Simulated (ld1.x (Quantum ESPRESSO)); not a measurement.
**Carbon: generating and testing an ultrasoft potential**

Task: generate the file, and judge it by its errors in other configurations, its logarithmic derivatives, its ghosts and its cutoff.

Program: ld1.x (Quantum ESPRESSO) 7.5. Reference atom: PBE, scalar-relativistic, spherical and spin-unpolarised. All values are calculated.

## Step 1: Starting point

Typed settings, in words:

* element: carbon (C, Z = 6)
* type: ultrasoft
* frozen core: [He]
* valence charge: 4
* reference configuration: 2s2 2p1.5 (charge +0.5)
* partial waves: 2s (bound): rcut 0.85, rcutus 1.05 bohr; 2s channel at -1 Ry: rcut 0.85, rcutus 1.05 bohr; 2p (bound): rcut 2.25, rcutus 2.50 bohr; 2p channel at 1.65 Ry: rcut 2.25, rcutus 2.50 bohr; 3d channel at 0.4 Ry: rcut 1.80, rcutus 2.25 bohr
* local potential: all-electron potential smoothed inside 2.40 bohr (lloc = -1)
* core correction: Bessel-smoothed model core inside 0.65 bohr
* augmentation charge: PSQ, inside the norm-conserving radii

The nodes and maxima of the atom's own shells, from an earlier all-electron run, set the scale for the radii.

All-electron outer shells of the reference configuration (PBE, scalar-relativistic, ld1.x):

```csv
shell,level (eV),outermost node (bohr),outermost maximum (bohr)
1s,-280.20,–,0.17
2s,-19.38,0.38,1.20
2p,-10.72,–,1.16
```

## Step 2: Generation

C.in

```
 &input
   title='C', zed=6., rel=1, dft='PBE', iswitch=3,
   config='[He] 2s2 2p1.5 3d-2',
   nld=3, rlderiv=2.70, eminld=-3.0, emaxld=5.0, deld=0.02
 /
 &inputp
   pseudotype=3, tm=.true., lloc=-1, rcloc=2.40,
   nlcc=.true., new_core_ps=.true., rcore=0.65,
   which_augfun='PSQ', rmatch_augfun_nc=.true.,
   file_pseudopw='C.UPF', file_wfcaegen='ae.wfc', file_wfcncgen='nc.wfc', file_beta='beta', file_chi='chi', file_wfcusgen='us.wfc'
 /
5
2S  1  0   2.00   0.00  0.85  1.05  0.0
2S  1  0   0.00  -1.00  0.85  1.05  0.0
2P  2  1   1.50   0.00  2.25  2.50  0.0
2P  2  1   0.00   1.65  2.25  2.50  0.0
3D  3  2  -2.00   0.40  1.80  2.25  0.0
 &test
   configts(1)='2s2 2p1.5'
 /
```

The run is started by

```console
$ ld1.x < C.in > C.out
```

The output, C.out (without the banner and most projector matrices):

```text
     Program LD1 v.7.5

     !!!!!!!!!!!!!!!!!!! WARNING !!!!!!!!!!!!!!!!!!!!!!!
     Message from routine ld1_readin:
     US requires at least two energies per channel 3D
     !!!!!!!!!!!!!!!!!!!!!!!!!!!!!!!!!!!!!!!!!!!!!!!!!!!
     --------------------------- All-electron run ----------------------------

     C
     scalar relativistic calculation

     atomic number is  6.00
     dft =PBE   lsd =0 sic =0 latt =0  beta=0.20 tr2=1.0E-14
     Exchange-correlation= PBE
                           (   1   4   3   4   0   0   0)
     mesh =1073 r(mesh) = 100.30751 a.u. xmin = -7.00 dx = 0.01250
     1 Ry =  13.60569312 eV, c = 137.03599908

     n l     nl                  e(Ry)          e(Ha)          e(eV)
     1 0     1S 1( 2.00)       -20.5944       -10.2972      -280.2012
     2 0     2S 1( 2.00)        -1.4241        -0.7121       -19.3761
     2 1     2P 1( 1.50)        -0.7880        -0.3940       -10.7206

     final scf error:  4.2E-15 reached in  21 iterations

     Etot =     -75.238653 Ry,     -37.619327 Ha,   -1023.674027 eV

     Ekin =      75.058253 Ry,      37.529126 Ha,    1021.219554 eV
     Encl =    -173.210934 Ry,     -86.605467 Ha,   -2356.654814 eV
     Eh   =      32.777491 Ry,      16.388746 Ha,     445.960484 eV
     Exc  =      -9.863463 Ry,      -4.931732 Ha,    -134.199251 eV

     normalization and overlap integrals

     s(1S/1S) =  1.000000  <r> =   0.2706  <r2> =    0.0992  r(max) =   0.1730
     s(2S/2S) =  1.000000  <r> =   1.5176  <r2> =    2.7648  r(max) =   1.2011
     s(2P/2P) =  1.000000  <r> =   1.6309  <r2> =    3.3964  r(max) =   1.1569

     ------------------------ End of All-electron run ------------------------

     --------------------- Generating US pseudopotential ---------------------

      Generating local potential from pseudized AE potential:
      Matching radius rcloc =   2.4000

      Local pseudo, rcloc= 2.419 Estimated cut-off energy=     4.04 Ry

      Computing core charge for nlcc:

       r > 0.65 : true rho core
      Core charge pseudized with two Bessel functions
      Integrated core pseudo-charge :   0.75
      Wfc-us  2S rcutus= 1.060  Estimated cut-off energy=    38.41 Ry
      Wfc-us  2S rcutus= 1.060  Estimated cut-off energy=    39.04 Ry
      Wfc-us  2P rcutus= 2.480  Estimated cut-off energy=    13.14 Ry
      Wfc-us  2P rcutus= 2.480  Estimated cut-off energy=    11.89 Ry
      Wfc-us  3D rcutus= 2.244  Estimated cut-off energy=    20.96 Ry

     Q pseudized with Bessel functions
     Expected ecutrho=     314.1367 due to l1=  0   l2=  2

     ------------------- End of pseudopotential generation -------------------

     [... the all-electron block is printed once more ...]


     Computing logarithmic derivative in   2.68992
     Computing logarithmic derivative in   2.68992
     Computing the partial wave expansion
     R is outside the sphere for l=    0 j= 0.00
     R is outside the sphere for l=    0 j= 0.00
     R is outside the sphere for l=    1 j= 0.00
     R is outside the sphere for l=    1 j= 0.00
     R is outside the sphere for l=    2 j= 0.00

     ---------------------- Testing the pseudopotential ----------------------

     C
     scalar relativistic calculation

     atomic number is  6.00   valence charge is  4.00
     dft =PBE   lsd =0 sic =0 latt =0  beta=0.20 tr2=1.0E-14
     mesh =1073 r(mesh) = 100.30751 xmin = -7.00 dx = 0.01250

     n l     nl             e AE (Ry)        e PS (Ry)    De AE-PS (Ry)
     1 0     2S   1( 2.00)       -1.42412       -1.42412       -0.00000
     2 1     2P   1( 1.50)       -0.78795       -0.78795        0.00000

     eps = 1.9E-16  iter =  3

     Etot =     -75.238653 Ry,     -37.619327 Ha,   -1023.674027 eV
     Etotps =   -11.794197 Ry,      -5.897099 Ha,    -160.468227 eV

     Ekin =       3.411138 Ry,       1.705569 Ha,      46.410895 eV
     Encl =     -18.198052 Ry,      -9.099026 Ha,    -247.597105 eV
     Ehrt =       7.133683 Ry,       3.566841 Ha,      97.058698 eV
     Ecxc =      -4.013547 Ry,      -2.006773 Ha,     -54.607085 eV
     (Ecc =      -1.296561 Ry,      -0.648280 Ha,     -17.640610 eV)
     Epseu=      -0.127419 Ry,      -0.063710 Ha,      -1.733629 eV

     ---------------------- End of pseudopotential test ----------------------
```

Run time: 1.3 s. Hardware: 1 thread of Neoverse-N1, shared host. This counts the later configuration tests of the new file too.

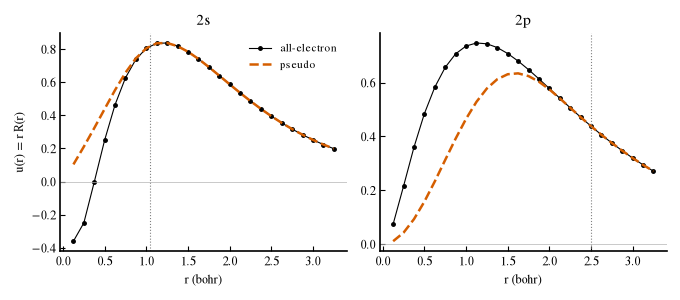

Bound waves of the atom and their pseudo partners (2s, 2p), with the matching radii dotted. The curves join 26 sampled radii.

## Step 3: Testing the new file in other configurations

C.test.in

```
 &input
   title='C', zed=6., rel=1, dft='PBE', iswitch=2,
   config='[He] 2s2 2p1.5 3d-2'
 /
 &test
   file_pseudo='C.UPF', nconf=8,
   configts(1)='2s2 2p1.5',
   configts(2)='2s2 2p2',
   configts(3)='2s2 2p1',
   configts(4)='2s2 2p0',
   configts(5)='2s1 2p3',
   configts(6)='2s1 2p0',
   configts(7)='2s1 2p2',
   configts(8)='2s0 2p4'
 /
```

The run is started by

```console
$ ld1.x < C.test.in > C.test.out
```

C.test.out, the pseudopotential blocks:

```text
     ---------------------- Testing the pseudopotential ----------------------

     C
     scalar relativistic calculation

     atomic number is  6.00   valence charge is  4.00
     dft =PBE   lsd =0 sic =0 latt =0  beta=0.20 tr2=1.0E-14
     mesh =1073 r(mesh) = 100.30751 xmin = -7.00 dx = 0.01250

     n l     nl             e AE (Ry)        e PS (Ry)    De AE-PS (Ry)
     1 0     2S   1( 2.00)       -1.42412       -1.42412       -0.00000
     2 1     2P   1( 1.50)       -0.78795       -0.78795        0.00000

     eps = 1.9E-16  iter =  3

     Etot =     -75.238653 Ry,     -37.619327 Ha,   -1023.674027 eV
     Etotps =   -11.794197 Ry,      -5.897099 Ha,    -160.468227 eV

     Ekin =       3.411138 Ry,       1.705569 Ha,      46.410895 eV
     Encl =     -18.198052 Ry,      -9.099026 Ha,    -247.597105 eV
     Ehrt =       7.133683 Ry,       3.566841 Ha,      97.058698 eV
     Ecxc =      -4.013547 Ry,      -2.006773 Ha,     -54.607085 eV
     (Ecc =      -1.296561 Ry,      -0.648280 Ha,     -17.640610 eV)
     Epseu=      -0.127419 Ry,      -0.063710 Ha,      -1.733629 eV

     ---------------------- End of pseudopotential test ----------------------

     ---------------------- Testing the pseudopotential ----------------------

     C
     [...]
     n l     nl             e AE (Ry)        e PS (Ry)    De AE-PS (Ry)
     1 0     2S   1( 2.00)       -1.01067       -1.00974       -0.00093
     2 1     2P   1( 2.00)       -0.38849       -0.38800       -0.00049

     eps = 8.7E-15  iter =  9

     Etot =     -75.529950 Ry,     -37.764975 Ha,   -1027.637315 eV
     Etotps =   -12.085421 Ry,      -6.042710 Ha,    -164.430529 eV
     dEtot_ae =      -0.291296 Ry
     dEtot_ps =      -0.291224 Ry,   Delta E=      -0.000072 Ry

     [...]
     ---------------------- End of pseudopotential test ----------------------

     ---------------------- Testing the pseudopotential ----------------------

     C
     [...]
     n l     nl             e AE (Ry)        e PS (Ry)    De AE-PS (Ry)
     1 0     2S   1( 2.00)       -1.89321       -1.89343        0.00022
     2 1     2P   1( 1.00)       -1.24984       -1.24904       -0.00080

     eps = 4.1E-16  iter =  7

     Etot =     -74.731642 Ry,     -37.365821 Ha,   -1016.775790 eV
     Etotps =   -11.287306 Ry,      -5.643653 Ha,    -153.571616 eV
     dEtot_ae =       0.507011 Ry
     dEtot_ps =       0.506892 Ry,   Delta E=       0.000120 Ry

     [...]
     ---------------------- End of pseudopotential test ----------------------

     ---------------------- Testing the pseudopotential ----------------------

     C
     [...]
     n l     nl             e AE (Ry)        e PS (Ry)    De AE-PS (Ry)
     1 0     2S   1( 2.00)       -2.96779       -2.96439       -0.00340
     2 1     2P   1( 0.00)       -2.33472       -2.32514       -0.00959  !

     eps = 5.6E-16  iter =  9

     Etot =     -72.956190 Ry,     -36.478095 Ha,    -992.619534 eV
     Etotps =    -9.515919 Ry,      -4.757960 Ha,    -129.470680 eV
     dEtot_ae =       2.282463 Ry
     dEtot_ps =       2.278278 Ry,   Delta E=       0.004185 Ry

     [...]
     ---------------------- End of pseudopotential test ----------------------

     ---------------------- Testing the pseudopotential ----------------------

     C
     [...]
     n l     nl             e AE (Ry)        e PS (Ry)    De AE-PS (Ry)
     1 0     2S   1( 1.00)       -1.04376       -1.04255       -0.00121
     2 1     2P   1( 3.00)       -0.41985       -0.41974       -0.00010

     eps = 1.5E-15  iter =  9

     Etot =     -74.906837 Ry,     -37.453419 Ha,   -1019.159437 eV
     Etotps =   -11.463087 Ry,      -5.731544 Ha,    -155.963246 eV
     dEtot_ae =       0.331816 Ry
     dEtot_ps =       0.331110 Ry,   Delta E=       0.000706 Ry

     [...]
     ---------------------- End of pseudopotential test ----------------------

     ---------------------- Testing the pseudopotential ----------------------

     C
     [...]
     n l     nl             e AE (Ry)        e PS (Ry)    De AE-PS (Ry)
     1 0     2S   1( 1.00)       -4.12371       -4.11606       -0.00764  !
     2 1     2P   1( 0.00)       -3.53554       -3.51134       -0.02420  !

     eps = 5.7E-16  iter =  9

     Etot =     -69.413985 Ry,     -34.706993 Ha,    -944.425378 eV
     Etotps =    -5.978809 Ry,      -2.989404 Ha,     -81.345837 eV
     dEtot_ae =       5.824668 Ry
     dEtot_ps =       5.815388 Ry,   Delta E=       0.009280 Ry

     [...]
     ---------------------- End of pseudopotential test ----------------------

     ---------------------- Testing the pseudopotential ----------------------

     C
     [...]
     n l     nl             e AE (Ry)        e PS (Ry)    De AE-PS (Ry)
     1 0     2S   1( 1.00)       -1.90007       -1.90172        0.00166
     2 1     2P   1( 2.00)       -1.25670       -1.25837        0.00168

     eps = 2.1E-16  iter =  7

     Etot =     -74.088243 Ry,     -37.044121 Ha,   -1008.021894 eV
     Etotps =   -10.643422 Ry,      -5.321711 Ha,    -144.811131 eV
     dEtot_ae =       1.150411 Ry
     dEtot_ps =       1.150775 Ry,   Delta E=      -0.000365 Ry

     [...]
     ---------------------- End of pseudopotential test ----------------------

     ---------------------- Testing the pseudopotential ----------------------

     C
     [...]
     n l     nl             e AE (Ry)        e PS (Ry)    De AE-PS (Ry)
     1 0     2S   1( 0.00)       -1.07284       -1.07125       -0.00159
     2 1     2P   1( 4.00)       -0.44775       -0.44789        0.00014

     eps = 1.4E-16  iter =  9

     Etot =     -74.282291 Ry,     -37.141146 Ha,   -1010.662061 eV
     Etotps =   -10.839966 Ry,      -5.419983 Ha,    -147.485256 eV
     dEtot_ae =       0.956362 Ry
     dEtot_ps =       0.954231 Ry,   Delta E=       0.002131 Ry

     [...]
     ---------------------- End of pseudopotential test ----------------------
```

Energies count from the reference configuration 2s2 2p1.5; the error is all-electron less pseudo.

| valence configuration | charge | ΔE all-electron (eV) | error AE − PS (meV) |
| --- | --- | --- | --- |
| 2s2 2p2 | 0 | -3.963 | -1.0 |
| 2s2 2p1 | +1 | 6.898 | +1.6 |
| 2s2 2p0 | +2 | 31.054 | +57 |
| 2s1 2p3 | 0 | 4.515 | +9.6 |
| 2s1 2p0 | +3 | 79.249 | +126 |
| 2s1 2p2 | +1 | 15.652 | -5.0 |
| 2s0 2p4 | 0 | 13.012 | +29 |

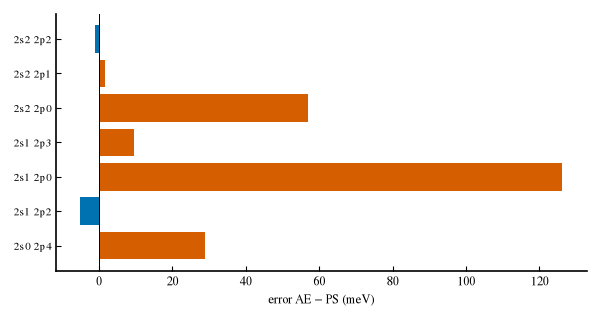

Error of the potential in each test configuration.

## Step 4: Scattering by logarithmic derivatives

Taken from the files of the generation run. The phase is arctan(r·u′/u) with u = r·R, unwrapped, with energies in Ry. A pole is an energy at which the radial function vanishes at the test radius. The pseudo phase is shifted by a multiple of π to meet the all-electron one at the reference energy. Levels narrower than the energy grid can be missing from the poles. The last column is the largest difference on the grid between −1 and +1 Ry.

| channel | radius (bohr) | reference (Ry) | poles AE | poles PS | window around the reference with phases within 0.05 rad (Ry) | largest difference near zero (rad) |
| --- | --- | --- | --- | --- | --- | --- |
| s | 2.69 | -1.42 | -1.16, 4.04 | -1.16, 4.09 | the whole range | 0.001 |
| p | 2.69 | -0.79 | -0.48, 3.88 | -0.47, 4.37 | below 4.5 | 0.016 |
| d | 2.69 | 0.40 | 2.52 | 2.55 | below 4.2 | 0.001 |

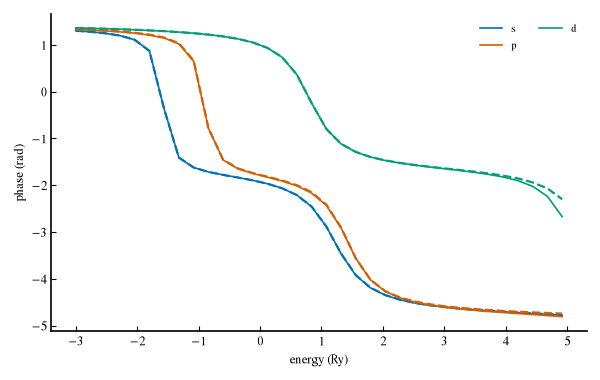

All-electron (solid) and pseudo (dashed) phases against energy.

## Step 5: Cutoff and ghost test in a Bessel basis

A separate test, outside the generator: the pseudo-atom's Hamiltonian at the reference potential is diagonalised in spherical Bessel functions j_l(qr) that vanish at 20 bohr, with q² up to the cutoff.

All-electron valence levels (Ry): 2s -1.4241, 2p -0.7880. The lowest levels of each channel (Ry) by cutoff; the last column sums, over occupied levels, occupation times the distance from the level at 400 Ry. A positive value at high cutoff is not a bound level.

| cutoff (Ry) | s #1 | p #1 | d #1 | f #1 | Σ f·Δε (mRy) |
| --- | --- | --- | --- | --- | --- |
| 8 | -1.3958 | -0.7694 | -0.0185 | 0.0411 | 84.7 |
| 10 | -1.3967 | -0.7844 | -0.0185 | 0.0411 | 60.5 |
| 15 | -1.4050 | -0.7879 | -0.0185 | 0.0411 | 38.7 |
| 18 | -1.4130 | -0.7879 | -0.0185 | 0.0411 | 22.6 |
| 25 | -1.4204 | -0.7880 | -0.0185 | 0.0411 | 7.7 |
| 30 | -1.4229 | -0.7880 | -0.0185 | 0.0411 | 2.6 |
| 35 | -1.4238 | -0.7880 | -0.0185 | 0.0411 | 0.8 |
| 40 | -1.4240 | -0.7880 | -0.0185 | 0.0411 | 0.4 |
| 45 | -1.4240 | -0.7880 | -0.0185 | 0.0411 | 0.4 |
| 400 | -1.4242 | -0.7880 | -0.0185 | 0.0411 | 0.0 |

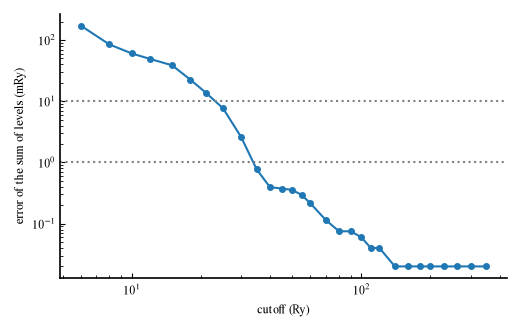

Occupation-weighted error of the valence levels against the cutoff; the dotted lines mark 10 and 1 mRy.

The sum stays within 10 mRy from 25 Ry and within 1 mRy from 35 Ry. The sum leaves out empty levels, which can need more. Ghost test: no level below the all-electron spectrum of its channel (s, p, d, f tested).

## Step 6: Results

| quantity | value |
| --- | --- |
| cutoffs for 10 and 1 mRy, occupied levels | 25 Ry and 35 Ry |
| bound ghosts | none found |
| largest test error (AE − PS) | +126 meV, for 2s1 2p0 |
| largest phase difference near zero energy, channels read | 0.016 rad |
| lowest eigenvalue of the overlap (Bessel basis) | 0.000 (s) |
| density cutoff estimated by the generator | 314 Ry |

**Reading.** The overlap operator is nearly singular (0.000). By total energies transferability is fair for so large an energy: the largest error is 126 meV on 79.2 eV, for 2s1 2p0. That test lies far up in energy; among those under 40 eV, nearer to bonding, the largest error is 57 meV. By its cutoff, 25 Ry for the looser tolerance, it is soft on the atom at that tolerance. The slowest occupied level is 2s: taken alone it needs 35 Ry to come within 1 mRy, against 12 Ry for 2p. It is free of bound ghosts as far as tested. Near zero energy the phases of the channels with partial waves agree within 0.016 rad.
